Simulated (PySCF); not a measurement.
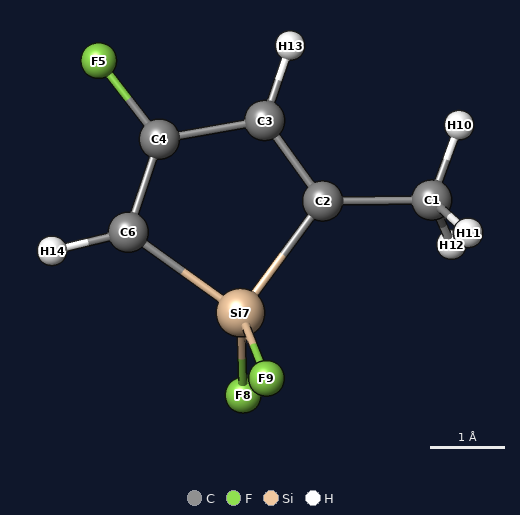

Fig. 1: The input geometry (ball-and-stick view, seen on its broad side; atoms are numbered from 1 in the order of the input). Bond lengths as drawn: C–C 1.34 to 1.49 Å, C–F 1.34 Å, C–H 1.07 to 1.09 Å, C–Si 1.87 to 1.89 Å and F–Si 1.60 Å.

## C₅H₅F₃Si: NMR shielding calculation

The run: NMR shielding calculation of C₅H₅F₃Si. Method and program: GIAO CAM-B3LYP/LANL2DZ NMR shielding, non-relativistic, gas phase (PySCF 2.14.0).

The run did not end well. The geometry comes from this level: GFN2-xTB.

The input:
```
{"job": {"kind": "nmr", "xc": "CAM-B3LYP", "basis": "LANL2DZ", "pop": true, "scf": {"aux": "sto-3g", "diis": false, "max_cycle": 63}}, "charge": 0, "multiplicity": 1}
C     -1.970068    -0.635296    -0.440627
C     -0.562280    -0.266361    -0.135826
C      0.453728    -1.135407    -0.032458
C      1.753468    -0.546968     0.274552
F      2.797445    -1.380351     0.386624
C      1.847927     0.778746     0.428302
Si     0.130689     1.469677     0.174488
F     -0.071498     2.522245    -1.014909
F     -0.527551     2.271214     1.394234
H     -2.077382    -1.709830    -0.570741
H     -2.624137    -0.306308     0.365996
H     -2.298361    -0.130554    -1.348458
H      0.372664    -2.203350    -0.156711
H      2.774677     1.272072     0.653367
```

The first line tells a small driver script what to run in PySCF; the rest is the geometry in Å.

Command:
```bash
OMP_NUM_THREADS=1 python <driver script> task.json out
```

Output:
```
final grid: 129640 points
cycle   1  E = -501.8798721516  dE = -9.177e-02  |g| = 8.205e-01  |ddm| = 4.388e+00
cycle   2  E = -501.9449184909  dE = -6.505e-02  |g| = 8.287e-01  |ddm| = 1.933e+00
cycle   3  E = -501.9644073332  dE = -1.949e-02  |g| = 7.711e-01  |ddm| = 1.477e+00
cycle   4  E = -501.9506989313  dE =  1.371e-02  |g| = 8.210e-01  |ddm| = 1.399e+00
cycle   5  E = -501.9634913184  dE = -1.279e-02  |g| = 7.722e-01  |ddm| = 1.408e+00
cycle   6  E = -501.9462679597  dE =  1.722e-02  |g| = 8.309e-01  |ddm| = 1.413e+00
cycle   7  E = -501.9570021735  dE = -1.073e-02  |g| = 7.887e-01  |ddm| = 1.432e+00
cycle   8  E = -501.9337855688  dE =  2.322e-02  |g| = 8.628e-01  |ddm| = 1.461e+00
cycle   9  E = -501.9411740150  dE = -7.388e-03  |g| = 8.294e-01  |ddm| = 1.502e+00
cycle  10  E = -501.9051854922  dE =  3.599e-02  |g| = 9.319e-01  |ddm| = 1.571e+00
[... 43 cycles left out ...]
cycle  54  E = -321.1580336159  dE =  2.015e+00  |g| = 7.335e+00  |ddm| = 1.439e+02
cycle  55  E = -323.1725922952  dE = -2.015e+00  |g| = 6.699e+00  |ddm| = 1.439e+02
cycle  56  E = -321.1580336159  dE =  2.015e+00  |g| = 7.335e+00  |ddm| = 1.439e+02
cycle  57  E = -323.1725922952  dE = -2.015e+00  |g| = 6.699e+00  |ddm| = 1.439e+02
cycle  58  E = -321.1580336159  dE =  2.015e+00  |g| = 7.335e+00  |ddm| = 1.439e+02
cycle  59  E = -323.1725922952  dE = -2.015e+00  |g| = 6.699e+00  |ddm| = 1.439e+02
cycle  60  E = -321.1580336159  dE =  2.015e+00  |g| = 7.335e+00  |ddm| = 1.439e+02
cycle  61  E = -323.1725922952  dE = -2.015e+00  |g| = 6.699e+00  |ddm| = 1.439e+02
cycle  62  E = -321.1580336159  dE =  2.015e+00  |g| = 7.335e+00  |ddm| = 1.439e+02
cycle  63  E = -323.1725922952  dE = -2.015e+00  |g| = 6.699e+00  |ddm| = 1.439e+02
SCF not converged, last energy = -323.1725922952
```

Outcome:

| quantity | value |
| --- | --- |
| outcome | not converged |
| total energy | −323.172592 hartree |
| HOMO | −77.89 eV |
| LUMO | −68.92 eV |
| dipole moment | 468.23 D |
| hardware | 1 CPU thread, shared host |
| wall time | 43 s |
| peak memory | 0.51 GiB |

Some settings of this run were drawn to be unusual or wrong. The run did not converge. At least one of its steps failed, so the values that rest on that step are not results.

Hardware: one thread of Arm Neoverse N1. The machine was shared with other jobs.
